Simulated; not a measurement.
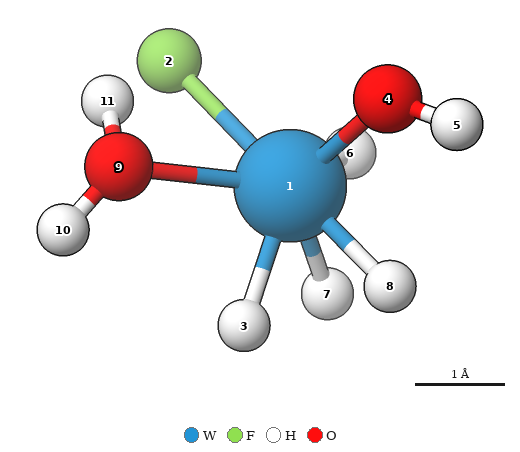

Figure 1. The starting structure (ball-and-stick view, seen at a tilt; atoms are numbered from 1 in the order of the input). Sticks mark near contacts. Bond lengths as drawn: F–W 2.21 Å, H–O 0.96 to 1.15 Å, H–W 1.67 to 1.69 Å and O–W 1.87 to 2.07 Å.

## Molecular dynamics of WH₇O₂F (part 1 of 5)

WH₇O₂F, computed with RKS CAM-B3LYP/def2-SVP.

It belongs to a series of runs on one base structure; here: dynamics from the highest image of the converged band. Figures and captions count atoms from 1; the log counts them from 0 in places.

### The input
```yaml
crystal:
  periodic: [false, false, false]
  atoms:
    - { symbol: W, position_ang: [0.095005, 0.431614, 0.171581] }
    - { symbol: F, position_ang: [-0.085915, 0.417616, 2.373361] }
    - { symbol: H, position_ang: [1.435746, -0.295754, -0.522601] }
    - { symbol: O, position_ang: [-0.7742, 1.953923, -0.481448] }
    - { symbol: H, position_ang: [-0.991568, 2.185786, -1.390201] }
    - { symbol: H, position_ang: [-1.208884, -0.560885, 0.577174] }
    - { symbol: H, position_ang: [0.020837, -1.137334, -0.388041] }
    - { symbol: H, position_ang: [0.118275, 0.236719, -1.510761] }
    - { symbol: O, position_ang: [1.68435, 1.119286, 1.305239] }
    - { symbol: H, position_ang: [2.600287, 0.827538, 1.234959] }
    - { symbol: H, position_ang: [1.023667, 0.846291, 2.203437] }
basis:
  gaussian: { orbitals: def2-SVP }
hamiltonian:
  xc: cam_b3lyp
md:
  timestep: 0.5
  n_steps: 200
  ensemble: nve
  temperature: 100.0
  initial_velocities: maxwell_boltzmann
  seed: 4915
```

Hardware: 4 threads of Intel Xeon @ 2.60GHz (Ice Lake), 24 GiB of memory available, shared host.

Launched with:
```bash
dft run input.yaml --threads 4 --pin off --max-ram 5120MiB --backend cpu --events-out ev --progress --plain --runs-dir out
```

### What the program printed
```
Engine: dft, x86_64-unknown-linux-gnu
Functional definition: CAM-B3LYP
  parameter alpha = 0.19
  parameter beta = 0.46
  parameter omega = 0.33/bohr
  parameter ac = 0.81
  exchange = (1 - alpha - beta)*b88_x + beta*b88_x_sr(omega) + alpha*exact_x + beta*exact_x_lr(omega)
  correlation = (1 - ac)*vwn5_c + ac*lyp_c
1166 factors; integrals over basis functions are off by at most 3.8e-4 eV
333 factors; integrals over basis functions are off by at most 9.1e-7 eV
mean field evaluation 1: about -8735.0873 eV, gradient 6.3e1 eV
mean field evaluation 2: about -8722.7212 eV, gradient 1.1e2 eV
mean field evaluation 4: about -8741.8714 eV, gradient 4.7e0 eV
mean field evaluation 8: about -8741.9594 eV, gradient 9.9e-2 eV
mean field evaluation 16: about -8741.9594 eV, gradient 1.8e-4 eV
mean field -8741.95939290 eV, -321.2610821762 hartree, gradient 6.1e-5 eV, S^2 0.000000; 0 other end points of the search recorded, 0 dependent functions left out
the calculation of the forces begins
reference -8741.95954321 eV, -321.2610876999 hartree; 23, 23 occupied and 86, 86 virtual orbitals, 1166 factors
md step     0: t =     0.00 fs  T =   100.0 K  F+E_penalty+E_count = -8741.95939290 eV  E_kin = 0.116334 eV  conserved = -8741.84305890 eV  (32 SCF iters)
these checks for a lower state are left out or cut short: starts, cluster_reference, orbital_swaps, neighbouring_geometries, increment
1166 factors; integrals over basis functions are off by at most 3.8e-4 eV
333 factors; integrals over basis functions are off by at most 9.0e-7 eV
mean field -8741.95788545 eV, -321.2610267783 hartree, gradient 1.3e-5 eV, S^2 0.000000; 0 other end points of the search recorded, 0 dependent functions left out
the calculation of the forces begins
reference -8741.95803575 eV, -321.2610323019 hartree; 23, 23 occupied and 86, 86 virtual orbitals, 1166 factors
md step     1: t =     0.50 fs  T =    98.7 K  F+E_penalty+E_count = -8741.95788545 eV  E_kin = 0.114846 eV  conserved = -8741.84303930 eV  (38 SCF iters)
[... from here on the SCF iterations and repeated set-up lines of each step are left out, up to the last step ...]
md step     2: t =     1.00 fs  T =    95.5 K  F+E_penalty+E_count = -8741.95409908 eV  E_kin = 0.111109 eV  conserved = -8741.84298991 eV  (39 SCF iters)
md step     3: t =     1.50 fs  T =    91.0 K  F+E_penalty+E_count = -8741.94880571 eV  E_kin = 0.105876 eV  conserved = -8741.84293016 eV  (39 SCF iters)
md step     4: t =     2.00 fs  T =    86.0 K  F+E_penalty+E_count = -8741.94294236 eV  E_kin = 0.100062 eV  conserved = -8741.84288063 eV  (39 SCF iters)
md step     5: t =     2.50 fs  T =    81.2 K  F+E_penalty+E_count = -8741.93728934 eV  E_kin = 0.094435 eV  conserved = -8741.84285482 eV  (39 SCF iters)
md step     6: t =     3.00 fs  T =    76.8 K  F+E_penalty+E_count = -8741.93225468 eV  E_kin = 0.089399 eV  conserved = -8741.84285535 eV  (40 SCF iters)
md step     7: t =     3.50 fs  T =    73.0 K  F+E_penalty+E_count = -8741.92783348 eV  E_kin = 0.084960 eV  conserved = -8741.84287360 eV  (40 SCF iters)
md step     8: t =     4.00 fs  T =    69.5 K  F+E_penalty+E_count = -8741.92374494 eV  E_kin = 0.080851 eV  conserved = -8741.84289372 eV  (39 SCF iters)
md step     9: t =     4.50 fs  T =    66.0 K  F+E_penalty+E_count = -8741.91967956 eV  E_kin = 0.076780 eV  conserved = -8741.84289976 eV  (39 SCF iters)
md step    10: t =     5.00 fs  T =    62.5 K  F+E_penalty+E_count = -8741.91554049 eV  E_kin = 0.072655 eV  conserved = -8741.84288588 eV  (39 SCF iters)
md step    11: t =     5.50 fs  T =    59.0 K  F+E_penalty+E_count = -8741.91154251 eV  E_kin = 0.068684 eV  conserved = -8741.84285851 eV  (39 SCF iters)
md step    12: t =     6.00 fs  T =    56.1 K  F+E_penalty+E_count = -8741.90810432 eV  E_kin = 0.065269 eV  conserved = -8741.84283542 eV  (39 SCF iters)
md step    13: t =     6.50 fs  T =    53.9 K  F+E_penalty+E_count = -8741.90557458 eV  E_kin = 0.062740 eV  conserved = -8741.84283481 eV  (39 SCF iters)
md step    14: t =     7.00 fs  T =    52.5 K  F+E_penalty+E_count = -8741.90395875 eV  E_kin = 0.061097 eV  conserved = -8741.84286187 eV  (39 SCF iters)
md step    15: t =     7.50 fs  T =    51.5 K  F+E_penalty+E_count = -8741.90283920 eV  E_kin = 0.059934 eV  conserved = -8741.84290470 eV  (38 SCF iters)
md step    16: t =     8.00 fs  T =    50.4 K  F+E_penalty+E_count = -8741.90155963 eV  E_kin = 0.058619 eV  conserved = -8741.84294015 eV  (33 SCF iters)
md step    17: t =     8.50 fs  T =    48.7 K  F+E_penalty+E_count = -8741.89957594 eV  E_kin = 0.056628 eV  conserved = -8741.84294830 eV  (38 SCF iters)
md step    18: t =     9.00 fs  T =    46.3 K  F+E_penalty+E_count = -8741.89676491 eV  E_kin = 0.053842 eV  conserved = -8741.84292269 eV  (38 SCF iters)
md step    19: t =     9.50 fs  T =    43.5 K  F+E_penalty+E_count = -8741.89352632 eV  E_kin = 0.050654 eV  conserved = -8741.84287272 eV  (39 SCF iters)
md step    20: t =    10.00 fs  T =    41.1 K  F+E_penalty+E_count = -8741.89064042 eV  E_kin = 0.047822 eV  conserved = -8741.84281794 eV  (40 SCF iters)
md step    21: t =    10.50 fs  T =    39.7 K  F+E_penalty+E_count = -8741.88896679 eV  E_kin = 0.046188 eV  conserved = -8741.84277854 eV  (40 SCF iters)
md step    22: t =    11.00 fs  T =    39.9 K  F+E_penalty+E_count = -8741.88912697 eV  E_kin = 0.046359 eV  conserved = -8741.84276758 eV  (40 SCF iters)
md step    23: t =    11.50 fs  T =    41.7 K  F+E_penalty+E_count = -8741.89129705 eV  E_kin = 0.048510 eV  conserved = -8741.84278682 eV  (40 SCF iters)
md step    24: t =    12.00 fs  T =    45.0 K  F+E_penalty+E_count = -8741.89518118 eV  E_kin = 0.052355 eV  conserved = -8741.84282636 eV  (40 SCF iters)
md step    25: t =    12.50 fs  T =    49.3 K  F+E_penalty+E_count = -8741.90016758 eV  E_kin = 0.057299 eV  conserved = -8741.84286894 eV  (40 SCF iters)
md step    26: t =    13.00 fs  T =    53.9 K  F+E_penalty+E_count = -8741.90559827 eV  E_kin = 0.062701 eV  conserved = -8741.84289758 eV  (40 SCF iters)
md step    27: t =    13.50 fs  T =    58.6 K  F+E_penalty+E_count = -8741.91103134 eV  E_kin = 0.068127 eV  conserved = -8741.84290414 eV  (40 SCF iters)
md step    28: t =    14.00 fs  T =    63.2 K  F+E_penalty+E_count = -8741.91636290 eV  E_kin = 0.073468 eV  conserved = -8741.84289446 eV  (38 SCF iters)
md step    29: t =    14.50 fs  T =    67.8 K  F+E_penalty+E_count = -8741.92173329 eV  E_kin = 0.078847 eV  conserved = -8741.84288600 eV  (38 SCF iters)
md step    30: t =    15.00 fs  T =    72.5 K  F+E_penalty+E_count = -8741.92726200 eV  E_kin = 0.084365 eV  conserved = -8741.84289666 eV  (38 SCF iters)
md step    31: t =    15.50 fs  T =    77.2 K  F+E_penalty+E_count = -8741.93277959 eV  E_kin = 0.089849 eV  conserved = -8741.84293103 eV  (38 SCF iters)
md step    32: t =    16.00 fs  T =    81.5 K  F+E_penalty+E_count = -8741.93775240 eV  E_kin = 0.094775 eV  conserved = -8741.84297732 eV  (38 SCF iters)
md step    33: t =    16.50 fs  T =    84.6 K  F+E_penalty+E_count = -8741.94146932 eV  E_kin = 0.098457 eV  conserved = -8741.84301256 eV  (34 SCF iters)
md step    34: t =    17.00 fs  T =    86.3 K  F+E_penalty+E_count = -8741.94339169 eV  E_kin = 0.100374 eV  conserved = -8741.84301724 eV  (38 SCF iters)
md step    35: t =    17.50 fs  T =    86.4 K  F+E_penalty+E_count = -8741.94345349 eV  E_kin = 0.100467 eV  conserved = -8741.84298629 eV  (38 SCF iters)
md step    36: t =    18.00 fs  T =    85.3 K  F+E_penalty+E_count = -8741.94214324 eV  E_kin = 0.099213 eV  conserved = -8741.84293057 eV  (39 SCF iters)
md step    37: t =    18.50 fs  T =    83.8 K  F+E_penalty+E_count = -8741.94033555 eV  E_kin = 0.097464 eV  conserved = -8741.84287122 eV  (38 SCF iters)
md step    38: t =    19.00 fs  T =    82.6 K  F+E_penalty+E_count = -8741.93896411 eV  E_kin = 0.096135 eV  conserved = -8741.84282943 eV  (39 SCF iters)
md step    39: t =    19.50 fs  T =    82.4 K  F+E_penalty+E_count = -8741.93868780 eV  E_kin = 0.095869 eV  conserved = -8741.84281879 eV  (38 SCF iters)
md step    40: t =    20.00 fs  T =    83.2 K  F+E_penalty+E_count = -8741.93967931 eV  E_kin = 0.096839 eV  conserved = -8741.84283982 eV  (39 SCF iters)
md step    41: t =    20.50 fs  T =    84.9 K  F+E_penalty+E_count = -8741.94161229 eV  E_kin = 0.098731 eV  conserved = -8741.84288117 eV  (39 SCF iters)
md step    42: t =    21.00 fs  T =    86.7 K  F+E_penalty+E_count = -8741.94384087 eV  E_kin = 0.100917 eV  conserved = -8741.84292372 eV  (39 SCF iters)
md step    43: t =    21.50 fs  T =    88.3 K  F+E_penalty+E_count = -8741.94569896 eV  E_kin = 0.102750 eV  conserved = -8741.84294883 eV  (39 SCF iters)
md step    44: t =    22.00 fs  T =    89.3 K  F+E_penalty+E_count = -8741.94678955 eV  E_kin = 0.103842 eV  conserved = -8741.84294753 eV  (39 SCF iters)
md step    45: t =    22.50 fs  T =    89.6 K  F+E_penalty+E_count = -8741.94712376 eV  E_kin = 0.104198 eV  conserved = -8741.84292537 eV  (39 SCF iters)
md step    46: t =    23.00 fs  T =    89.5 K  F+E_penalty+E_count = -8741.94703189 eV  E_kin = 0.104131 eV  conserved = -8741.84290050 eV  (39 SCF iters)
md step    47: t =    23.50 fs  T =    89.4 K  F+E_penalty+E_count = -8741.94688966 eV  E_kin = 0.103998 eV  conserved = -8741.84289165 eV  (39 SCF iters)
md step    48: t =    24.00 fs  T =    89.3 K  F+E_penalty+E_count = -8741.94683457 eV  E_kin = 0.103929 eV  conserved = -8741.84290577 eV  (39 SCF iters)
md step    49: t =    24.50 fs  T =    89.2 K  F+E_penalty+E_count = -8741.94666557 eV  E_kin = 0.103734 eV  conserved = -8741.84293197 eV  (38 SCF iters)
md step    50: t =    25.00 fs  T =    88.6 K  F+E_penalty+E_count = -8741.94600552 eV  E_kin = 0.103056 eV  conserved = -8741.84294922 eV  (39 SCF iters)
md step    51: t =    25.50 fs  T =    87.4 K  F+E_penalty+E_count = -8741.94461877 eV  E_kin = 0.101679 eV  conserved = -8741.84294001 eV  (33 SCF iters)
md step    52: t =    26.00 fs  T =    85.8 K  F+E_penalty+E_count = -8741.94267550 eV  E_kin = 0.099774 eV  conserved = -8741.84290143 eV  (38 SCF iters)
md step    53: t =    26.50 fs  T =    84.2 K  F+E_penalty+E_count = -8741.94079770 eV  E_kin = 0.097952 eV  conserved = -8741.84284609 eV  (39 SCF iters)
md step    54: t =    27.00 fs  T =    83.4 K  F+E_penalty+E_count = -8741.93986295 eV  E_kin = 0.097067 eV  conserved = -8741.84279560 eV  (39 SCF iters)
md step    55: t =    27.50 fs  T =    84.2 K  F+E_penalty+E_count = -8741.94066792 eV  E_kin = 0.097897 eV  conserved = -8741.84277065 eV  (39 SCF iters)
md step    56: t =    28.00 fs  T =    86.7 K  F+E_penalty+E_count = -8741.94360668 eV  E_kin = 0.100825 eV  conserved = -8741.84278214 eV  (39 SCF iters)
md step    57: t =    28.50 fs  T =    90.8 K  F+E_penalty+E_count = -8741.94849842 eV  E_kin = 0.105671 eV  conserved = -8741.84282740 eV  (39 SCF iters)
md step    58: t =    29.00 fs  T =    96.0 K  F+E_penalty+E_count = -8741.95462942 eV  E_kin = 0.111739 eV  conserved = -8741.84289090 eV  (39 SCF iters)
md step    59: t =    29.50 fs  T =   101.5 K  F+E_penalty+E_count = -8741.96099600 eV  E_kin = 0.118046 eV  conserved = -8741.84295024 eV  (39 SCF iters)
md step    60: t =    30.00 fs  T =   106.3 K  F+E_penalty+E_count = -8741.96665715 eV  E_kin = 0.123672 eV  conserved = -8741.84298501 eV  (39 SCF iters)
md step    61: t =    30.50 fs  T =   110.1 K  F+E_penalty+E_count = -8741.97105395 eV  E_kin = 0.128068 eV  conserved = -8741.84298602 eV  (39 SCF iters)
md step    62: t =    31.00 fs  T =   112.8 K  F+E_penalty+E_count = -8741.97414978 eV  E_kin = 0.131189 eV  conserved = -8741.84296078 eV  (38 SCF iters)
md step    63: t =    31.50 fs  T =   114.7 K  F+E_penalty+E_count = -8741.97631453 eV  E_kin = 0.133385 eV  conserved = -8741.84292974 eV  (39 SCF iters)
md step    64: t =    32.00 fs  T =   116.1 K  F+E_penalty+E_count = -8741.97801331 eV  E_kin = 0.135099 eV  conserved = -8741.84291418 eV  (40 SCF iters)
md step    65: t =    32.50 fs  T =   117.4 K  F+E_penalty+E_count = -8741.97948561 eV  E_kin = 0.136563 eV  conserved = -8741.84292221 eV  (38 SCF iters)
md step    66: t =    33.00 fs  T =   118.3 K  F+E_penalty+E_count = -8741.98061912 eV  E_kin = 0.137675 eV  conserved = -8741.84294455 eV  (38 SCF iters)
md step    67: t =    33.50 fs  T =   118.7 K  F+E_penalty+E_count = -8741.98108914 eV  E_kin = 0.138128 eV  conserved = -8741.84296158 eV  (40 SCF iters)
md step    68: t =    34.00 fs  T =   118.4 K  F+E_penalty+E_count = -8741.98065472 eV  E_kin = 0.137698 eV  conserved = -8741.84295699 eV  (35 SCF iters)
md step    69: t =    34.50 fs  T =   117.3 K  F+E_penalty+E_count = -8741.97940608 eV  E_kin = 0.136478 eV  conserved = -8741.84292795 eV  (40 SCF iters)
md step    70: t =    35.00 fs  T =   116.0 K  F+E_penalty+E_count = -8741.97781036 eV  E_kin = 0.134925 eV  conserved = -8741.84288555 eV  (40 SCF iters)
md step    71: t =    35.50 fs  T =   114.9 K  F+E_penalty+E_count = -8741.97654138 eV  E_kin = 0.133693 eV  conserved = -8741.84284812 eV  (40 SCF iters)
md step    72: t =    36.00 fs  T =   114.6 K  F+E_penalty+E_count = -8741.97619481 eV  E_kin = 0.133363 eV  conserved = -8741.84283196 eV  (39 SCF iters)
md step    73: t =    36.50 fs  T =   115.3 K  F+E_penalty+E_count = -8741.97703144 eV  E_kin = 0.134187 eV  conserved = -8741.84284432 eV  (40 SCF iters)
md step    74: t =    37.00 fs  T =   116.9 K  F+E_penalty+E_count = -8741.97886154 eV  E_kin = 0.135981 eV  conserved = -8741.84288050 eV  (40 SCF iters)
md step    75: t =    37.50 fs  T =   118.8 K  F+E_penalty+E_count = -8741.98111788 eV  E_kin = 0.138192 eV  conserved = -8741.84292553 eV  (40 SCF iters)
md step    76: t =    38.00 fs  T =   120.5 K  F+E_penalty+E_count = -8741.98309027 eV  E_kin = 0.140130 eV  conserved = -8741.84295989 eV  (40 SCF iters)
md step    77: t =    38.50 fs  T =   121.4 K  F+E_penalty+E_count = -8741.98422978 eV  E_kin = 0.141261 eV  conserved = -8741.84296858 eV  (39 SCF iters)
md step    78: t =    39.00 fs  T =   121.6 K  F+E_penalty+E_count = -8741.98438634 eV  E_kin = 0.141438 eV  conserved = -8741.84294821 eV  (40 SCF iters)
md step    79: t =    39.50 fs  T =   121.2 K  F+E_penalty+E_count = -8741.98385778 eV  E_kin = 0.140947 eV  conserved = -8741.84291102 eV  (40 SCF iters)
md step    80: t =    40.00 fs  T =   120.6 K  F+E_penalty+E_count = -8741.98320134 eV  E_kin = 0.140322 eV  conserved = -8741.84287926 eV  (40 SCF iters)
md step    81: t =    40.50 fs  T =   120.4 K  F+E_penalty+E_count = -8741.98289579 eV  E_kin = 0.140024 eV  conserved = -8741.84287178 eV  (40 SCF iters)
md step    82: t =    41.00 fs  T =   120.5 K  F+E_penalty+E_count = -8741.98305412 eV  E_kin = 0.140162 eV  conserved = -8741.84289181 eV  (38 SCF iters)
md step    83: t =    41.50 fs  T =   120.7 K  F+E_penalty+E_count = -8741.98337426 eV  E_kin = 0.140450 eV  conserved = -8741.84292452 eV  (38 SCF iters)
md step    84: t =    42.00 fs  T =   120.7 K  F+E_penalty+E_count = -8741.98336634 eV  E_kin = 0.140420 eV  conserved = -8741.84294616 eV  (37 SCF iters)
md step    85: t =    42.50 fs  T =   120.1 K  F+E_penalty+E_count = -8741.98271152 eV  E_kin = 0.139772 eV  conserved = -8741.84293924 eV  (40 SCF iters)
md step    86: t =    43.00 fs  T =   119.2 K  F+E_penalty+E_count = -8741.98152771 eV  E_kin = 0.138625 eV  conserved = -8741.84290257 eV  (34 SCF iters)
md step    87: t =    43.50 fs  T =   118.2 K  F+E_penalty+E_count = -8741.98039131 eV  E_kin = 0.137541 eV  conserved = -8741.84285067 eV  (40 SCF iters)
md step    88: t =    44.00 fs  T =   118.0 K  F+E_penalty+E_count = -8741.98011520 eV  E_kin = 0.137309 eV  conserved = -8741.84280571 eV  (40 SCF iters)
md step    89: t =    44.50 fs  T =   119.2 K  F+E_penalty+E_count = -8741.98140267 eV  E_kin = 0.138615 eV  conserved = -8741.84278764 eV  (39 SCF iters)
md step    90: t =    45.00 fs  T =   121.8 K  F+E_penalty+E_count = -8741.98453459 eV  E_kin = 0.141728 eV  conserved = -8741.84280637 eV  (40 SCF iters)
md step    91: t =    45.50 fs  T =   125.8 K  F+E_penalty+E_count = -8741.98921626 eV  E_kin = 0.146359 eV  conserved = -8741.84285773 eV  (39 SCF iters)
md step    92: t =    46.00 fs  T =   130.4 K  F+E_penalty+E_count = -8741.99464391 eV  E_kin = 0.151719 eV  conserved = -8741.84292492 eV  (39 SCF iters)
md step    93: t =    46.50 fs  T =   134.8 K  F+E_penalty+E_count = -8741.99977055 eV  E_kin = 0.156786 eV  conserved = -8741.84298426 eV  (39 SCF iters)
md step    94: t =    47.00 fs  T =   138.1 K  F+E_penalty+E_count = -8742.00367727 eV  E_kin = 0.160663 eV  conserved = -8741.84301455 eV  (39 SCF iters)
md step    95: t =    47.50 fs  T =   140.0 K  F+E_penalty+E_count = -8742.00590238 eV  E_kin = 0.162896 eV  conserved = -8741.84300662 eV  (39 SCF iters)
md step    96: t =    48.00 fs  T =   140.6 K  F+E_penalty+E_count = -8742.00657917 eV  E_kin = 0.163611 eV  conserved = -8741.84296855 eV  (39 SCF iters)
md step    97: t =    48.50 fs  T =   140.4 K  F+E_penalty+E_count = -8742.00630696 eV  E_kin = 0.163385 eV  conserved = -8741.84292187 eV  (39 SCF iters)
md step    98: t =    49.00 fs  T =   140.1 K  F+E_penalty+E_count = -8742.00581869 eV  E_kin = 0.162929 eV  conserved = -8741.84288921 eV  (39 SCF iters)
md step    99: t =    49.50 fs  T =   139.9 K  F+E_penalty+E_count = -8742.00563297 eV  E_kin = 0.162752 eV  conserved = -8741.84288113 eV  (40 SCF iters)
md step   100: t =    50.00 fs  T =   140.1 K  F+E_penalty+E_count = -8742.00588805 eV  E_kin = 0.162996 eV  conserved = -8741.84289213 eV  (40 SCF iters)
md step   101: t =    50.50 fs  T =   140.6 K  F+E_penalty+E_count = -8742.00642491 eV  E_kin = 0.163519 eV  conserved = -8741.84290634 eV  (40 SCF iters)
md step   102: t =    51.00 fs  T =   141.1 K  F+E_penalty+E_count = -8742.00702575 eV  E_kin = 0.164116 eV  conserved = -8741.84290995 eV  (40 SCF iters)
md step   103: t =    51.50 fs  T =   141.6 K  F+E_penalty+E_count = -8742.00763035 eV  E_kin = 0.164732 eV  conserved = -8741.84289867 eV  (40 SCF iters)
md step   104: t =    52.00 fs  T =   142.3 K  F+E_penalty+E_count = -8742.00840793 eV  E_kin = 0.165529 eV  conserved = -8741.84287847 eV  (33 SCF iters)
md step   105: t =    52.50 fs  T =   143.4 K  F+E_penalty+E_count = -8742.00966879 eV  E_kin = 0.166808 eV  conserved = -8741.84286082 eV  (39 SCF iters)
md step   106: t =    53.00 fs  T =   145.1 K  F+E_penalty+E_count = -8742.01168641 eV  E_kin = 0.168830 eV  conserved = -8741.84285635 eV  (40 SCF iters)
md step   107: t =    53.50 fs  T =   147.6 K  F+E_penalty+E_count = -8742.01452927 eV  E_kin = 0.171659 eV  conserved = -8741.84286990 eV  (40 SCF iters)
md step   108: t =    54.00 fs  T =   150.5 K  F+E_penalty+E_count = -8742.01798445 eV  E_kin = 0.175087 eV  conserved = -8741.84289791 eV  (39 SCF iters)
md step   109: t =    54.50 fs  T =   153.6 K  F+E_penalty+E_count = -8742.02161479 eV  E_kin = 0.178686 eV  conserved = -8741.84292896 eV  (40 SCF iters)
md step   110: t =    55.00 fs  T =   156.4 K  F+E_penalty+E_count = -8742.02493750 eV  E_kin = 0.181989 eV  conserved = -8741.84294820 eV  (39 SCF iters)
```

Cost: the CAM-B3LYP/def2-SVP dynamics run behind this (11 atoms in its input) took 5.6 min of wall time on 4 threads of Intel Xeon at 2.6 GHz (Ice Lake). The machine was shared with other jobs. The program was a development build.
